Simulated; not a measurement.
# Single-point calculation, with input and output: NaF

System: NaF (P6₃/mmc, 4 atoms in the cell).
Method: DFT, PBE, plane waves, PAW, no spin polarisation.

The structure was built on a prototype by a generator. The geometry comes from this level: r2SCAN. It belongs to a series of runs on one base structure; here: drawn settings. Figures and captions count atoms from 1; the log counts them from 0 in places.

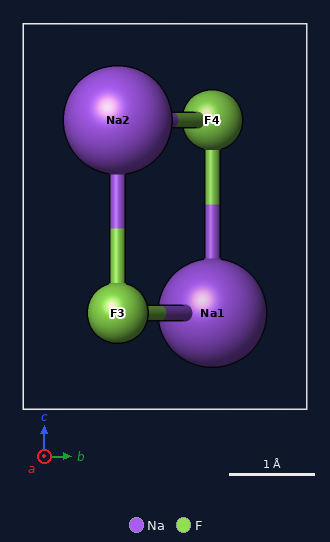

**Figure 1.** The structure as given in the input (ball-and-stick view of the cell of the calculation, along the a axis; atoms are numbered from 1 in the order of the input). Near neighbours in the crystal (not all of them lie inside the picture): Na has 5 F at 2.23 to 2.28 Å; F has 5 Na at 2.23 to 2.28 Å.

Input:
```yaml
crystal:
  lattice:
    - [3.8680668589, 0.0, 0.0]
    - [-1.9340334295, 3.3498441634, 0.0]
    - [0.0, 0.0, 4.5514117001]
  atoms:
    - { symbol: Na, position: [0.3333333333, 0.6666666667, 0.25] }
    - { symbol: Na, position: [0.6666666667, 0.3333333333, 0.75] }
    - { symbol: F, position: [0.6666666667, 0.3333333333, 0.25] }
    - { symbol: F, position: [0.3333333333, 0.6666666667, 0.75] }
kpoints:
  mp_grid: { grid: [6, 6, 4] }
hamiltonian:
  xc: pbe
scf:
  occupations: { method: fixed }
output:
  optics:
    e_range: [2, 20]
    de: 0.2
    sigma: 0.4
    scissors: 1.5
    scheme: fermi_dirac
    bands: scf
```

Run on 4 threads of Arm Neoverse V1, 24 GiB of memory available, shared host.

Command:
```bash
dft run input.yaml --threads 4 --pin off --max-ram 3686MiB --backend cpu --events-out ev --progress --plain --runs-dir out
```

The program's output:
```
Engine: dft, aarch64-unknown-linux-gnu
Pseudopotentials: kind: paw
Pseudopotential: Na, paw, valence charge 9, recommended cutoff 420 eV (normal), Na.paw
Pseudopotential: F, paw, valence charge 7, recommended cutoff 420 eV (normal), F.paw
Functional definition: PBE
  parameter kappa = 0.804
  parameter beta = 0.06672455060314922
  exchange = pbe_x(kappa = kappa, mu = beta*pi^2/3)
  correlation = pbe_c(beta = beta)
Crystal: 4 atoms, lattice volume = 58.975 Å³
Basis set: ecut = 420 eV, 1143 PW (Γ)
Bands: 20, of which v1, the nominal top of the filled ones, is band 16 counted from 1 (15 counted from 0)
Symmetry: 24 space group operations
Space group: P63/mmc (ITA 194), of the structure as read, at distance tolerance 3.9e-5 Å
k-points: 21 of 144
Non-local potential: Na, projectors of the file, l = 0: 3, l = 1: 2, l = 2: 1
Non-local potential: F, projectors of the file, l = 0: 2, l = 1: 2, l = 2: 1
PAW form: soft (Blöchl's): semilocal exchange-correlation on the pseudo side does not see the compensation charge
PAW one-centre angular grid: Na, 110 points (default); XC on 64 Gauss nodes
PAW one-centre angular grid: F, 110 points (default); XC on 64 Gauss nodes
Initial density: superposition of atomic densities (neutral atoms: chi_scale 0, normalization atom), corrected by the library's trained network
Initial wavefunctions: pseudopotential atomic-orbital guess
Functional: x = pbe(κ = 0.804, μ = 0.2195149727645171), c = pbe(β = 0.06672455060314922)
SCF iter   1: F=—  HF=-4594.693819 eV  |F-HF|=—  |Δ(HF+E_count)|=         —  Δρ=8.05e-4  dr2=2.64e-4  ethr=1.77e-3  ⟨swp⟩=4.1  Hψ=1626  notcnv=0  defer=33
preconditioner: auto → Resta (q_TF=auto, 2.464 Å⁻¹)  ε∞=2.3  [insulator: Δε(μ)=5.690 eV  Ē_g=22.680 eV  n_scr=20 (ndim 8)  ℏωp=25.6 eV  f_vac=0.268  ε∞_Penn≈2.3]
SCF iter   2: F=—  HF=-4594.693128 eV  |F-HF|=—  |Δ(HF+E_count)|=   6.91e-4  Δρ=4.19e-4  dr2=8.19e-5  ethr=8.24e-7  ⟨swp⟩=2.0  Hψ=967  notcnv=0  defer=41
SCF iter   3: F=—  HF=-4594.693329 eV  |F-HF|=—  |Δ(HF+E_count)|=   2.01e-4  Δρ=1.37e-4  dr2=1.17e-5  ethr=2.56e-7  ⟨swp⟩=3.0  Hψ=798  notcnv=0  defer=41
SCF iter   4: F=—  HF=-4594.693352 eV  |F-HF|=—  |Δ(HF+E_count)|=   2.29e-5  Δρ=3.91e-5  dr2=9.75e-7  ethr=3.66e-8  ⟨swp⟩=2.0  Hψ=733  notcnv=0  defer=35
SCF iter   5: F=—  HF=-4594.693355 eV  |F-HF|=—  |Δ(HF+E_count)|=   2.70e-6  Δρ=2.31e-5  dr2=1.82e-7  ethr=3.05e-9  ⟨swp⟩=2.0  Hψ=584  notcnv=0  defer=1
SCF iter   6: F=—  HF=-4594.693355 eV  |F-HF|=—  |Δ(HF+E_count)|=   2.93e-7  Δρ=1.22e-5  dr2=4.30e-8  ethr=5.68e-10  ⟨swp⟩=2.0  Hψ=714  notcnv=0  defer=8
SCF iter   7: F=—  HF=-4594.693355 eV  |F-HF|=—  |Δ(HF+E_count)|=   1.14e-8  Δρ=4.07e-6  dr2=4.58e-9  ethr=1.34e-10  ⟨swp⟩=3.0  Hψ=777  notcnv=0  defer=8
SCF iter   8: F=—  HF=-4594.693355 eV  |F-HF|=—  |Δ(HF+E_count)|=  6.22e-10  Δρ=5.79e-7  dr2=9.47e-11  ethr=1.43e-11  ⟨swp⟩=2.0  Hψ=676  notcnv=0  defer=8
SCF iter   9: F=-4594.693355 eV  HF=-4594.693355 eV  |F-HF|=9.09e-13  |Δ(HF+E_count)|=  1.55e-11  Δρ=5.79e-8  dr2=9.71e-13  ethr=1.00e-12  ⟨swp⟩=3.7  Hψ=1623  notcnv=0
SCF 1 converged in 9 iterations: F = -4594.693355 eV  dr2 = 9.71e-13
  greatest PAW one-centre occupation: 0.999 electrons in one spin orbital (limit 2), on the Na atom at site 1 (counted from 0), in its partial waves of l = 0
Optics k sum: 0 of 21 k-points
Optics k sum: 2 of 21 k-points
Optics k sum: 3 of 21 k-points
Optics k sum: 4 of 21 k-points
Optics k sum: 5 of 21 k-points
Optics k sum: 6 of 21 k-points
Optics k sum: 7 of 21 k-points
Optics k sum: 8 of 21 k-points
Optics k sum: 9 of 21 k-points
Optics k sum: 10 of 21 k-points
Optics k sum: 11 of 21 k-points
Optics k sum: 12 of 21 k-points
Optics k sum: 13 of 21 k-points
Optics k sum: 14 of 21 k-points
Optics k sum: 15 of 21 k-points
Optics k sum: 16 of 21 k-points
Optics k sum: 17 of 21 k-points
Optics k sum: 18 of 21 k-points
Optics k sum: 19 of 21 k-points
Optics k sum: 20 of 21 k-points
Optics k sum: 21 of 21 k-points
Optics k sum: 0 of 21 k-points
Optics k sum: 2 of 21 k-points
Optics k sum: 3 of 21 k-points
Optics k sum: 4 of 21 k-points
Optics k sum: 5 of 21 k-points
Optics k sum: 6 of 21 k-points
Optics k sum: 7 of 21 k-points
Optics k sum: 8 of 21 k-points
Optics k sum: 9 of 21 k-points
Optics k sum: 10 of 21 k-points
Optics k sum: 11 of 21 k-points
Optics k sum: 12 of 21 k-points
Optics k sum: 13 of 21 k-points
Optics k sum: 14 of 21 k-points
Optics k sum: 15 of 21 k-points
Optics k sum: 16 of 21 k-points
Optics k sum: 17 of 21 k-points
Optics k sum: 18 of 21 k-points
Optics k sum: 19 of 21 k-points
Optics k sum: 20 of 21 k-points
Optics k sum: 21 of 21 k-points
SCF converged after 9 iterations
Free energy (F): -4594.693355 eV
Harris-Foulkes:  -4594.693355 eV  (|F-HF|=9.09e-13)
Internal energy: -4594.693355 eV  (E = F + TS)
E sigma→0 (E₀):  -4594.693355 eV
Fermi energy:    -0.177403 eV
--- Per-component energies (eV) ---
  E_band       = -505.471233
  E_kinetic    = 658.595461
  E_local      = -3821.674052  (includes V_loc(G=0)·N_el)
  E_nonlocal   = 377.594498
  E_hartree    = 1399.807447
  E_xc         = -240.333564
  E_vxc        = -308.266152  (∫ρ·V_xc dr)
  E_paw        = -927.310868  (= ΣΔE_a)
  E_vpaw       = -211.339910  (= ΣTr[D̂ρ^β])
  E_aug_tail   = 0.004049  (compensation charges beyond the density's cutoff)
  E_ewald      = -2041.376326
  E_smearing   = -0.000000  (= −TS)
  E_closure    = 0.000000  (closes the sum)
  Σ components = -4594.693355   (vs F -4594.693355, Δ=0.00e0)
--- Band table (eV; the first three rows and the last of 21) ---
  k-point 0: bands = ["-47.2716", "-47.2531", "-19.2884", "-19.2647", "-19.2179", "-19.2179", "-19.1675", "-19.1675", "-19.1259", "-19.0623", "-1.2938", "-0.7756", "-0.7756", "-0.4715", "-0.4715", "-0.1774", "5.5178", "12.7051", "12.8133", "15.3434"]
  k-point 1: bands = ["-47.2689", "-47.2558", "-19.5672", "-19.5426", "-19.2104", "-19.2104", "-19.1747", "-19.1747", "-18.8132", "-18.7754", "-1.2530", "-0.7356", "-0.7356", "-0.5209", "-0.5209", "-0.4976", "6.1804", "10.0579", "15.5584", "15.5584"]
  k-point 2: bands = ["-47.2623", "-47.2623", "-19.6945", "-19.6945", "-19.1923", "-19.1923", "-19.1923", "-19.1923", "-18.6330", "-18.6330", "-1.0052", "-1.0052", "-0.6321", "-0.6321", "-0.6321", "-0.6321", "7.8183", "7.8183", "16.2768", "16.2768"]
  k-point 20: bands = ["-47.2608", "-47.2608", "-19.9827", "-19.9827", "-19.2128", "-19.2128", "-19.1354", "-19.1354", "-18.3448", "-18.3448", "-1.4038", "-1.4038", "-0.8596", "-0.8596", "-0.3427", "-0.3427", "10.1037", "10.1037", "12.7184", "12.7184"]
```

File optics_head.txt:
```
# E[eV]	eps2_xx	eps2_yy	eps2_zz	eps2_xy	eps2_xz	eps2_yz	eps1_xx	eps1_yy	eps1_zz	eps1_xy	eps1_xz	eps1_yz	loss_summed_bands_xx	loss_summed_bands_yy	loss_summed_bands_zz
# format = dft-optics/6
# eps_inf(xx yy zz) = 1.367678 1.367678 1.329245
# eps_inf_bands = summed_by_request
# eps_inf_summed_bands(xx yy zz) = 1.367678 1.367678 1.329245
# k_sum = mesh_cells
# eps2_relative_error = 0.0035
# eps_inf_relative_error = 0.0037
# f_sum_n_eff(xx yy zz) = 2.406248 2.406248 2.229095 of n_electrons = 32.000000
# f_sum_n_eff_momentum_only(xx yy zz) = 2.458079 2.458079 2.303573
# loss_f_sum_n_eff(xx yy zz) = 2.696871 2.696871 2.494376
# perfect_screening_sum(xx yy zz) = 0.268834 0.268834 0.247693
# perfect_screening_sum_on_rows(xx yy zz) = 0.268834 0.268834 0.247693
# the maxima of the summed bands' own loss function (the loss_summed_bands columns) are measured between the rows too: peak_sampling_summed_bands says what part of their heights the rows count for, and missed_extrema_summed_bands lists those of which they count for under four fifths, the half width
# peak_sampling_summed_bands_xx(least_part_sampled least_sampled_at_ev n_extrema n_missed) = 9.980242e-1 17.321934444187157 1 0
# peak_sampling_summed_bands_yy(least_part_sampled least_sampled_at_ev n_extrema n_missed) = 9.980242e-1 17.32193444418716 1 0
# peak_sampling_summed_bands_zz(least_part_sampled least_sampled_at_ev n_extrema n_missed) = 9.972393e-1 15.691366564418448 3 0
# n_bands = 20
# the loss_summed_bands columns' heights are not shown to be converged in n_bands (the SCF's count)
# valid_up_to_ev = 9.900814
# loss_band_truncation_warned_of = loss_summed_bands_xx loss_summed_bands_yy loss_summed_bands_zz
# least_direct_gap_ev = 5.695167e0 at k(fractional) = 0.000000 0.000000 0.000000, k_point = 0, channel = 0, bands = 15 16 (counted from 0)
# evaluated_top_ev = 73.200000
# all_electron_strengths = true
```

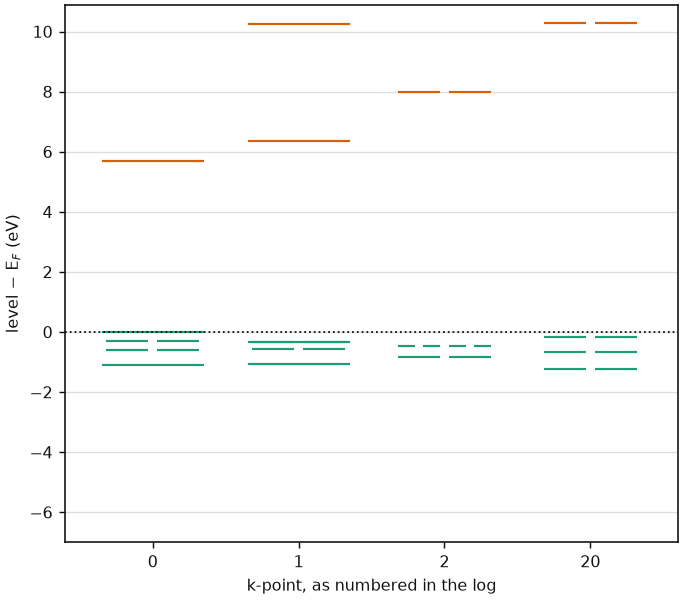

**Figure 2.** Kohn–Sham levels near the Fermi level (dotted) at the few k-points that the log prints; levels within 0.02 eV of each other stand side by side. Among these points the highest filled and lowest empty levels are 5.70 eV apart, which is the gap on the mesh.

Summary:

| quantity | value |
| --- | --- |
| outcome | converged |
| space group (tolerance 0.01 Å) | P6₃/mmc (194) |
| electrons treated | 32 |
| free energy | −4594.6934 eV |
| Fermi energy | −0.177 eV |
| gap on the k-point mesh | 5.70 eV |
| wall time | 4.1 s (CPU time 15 s) |
| peak memory | 0.41 GiB |

Remarks:

Settings chosen away from the usual ones: drawn settings.
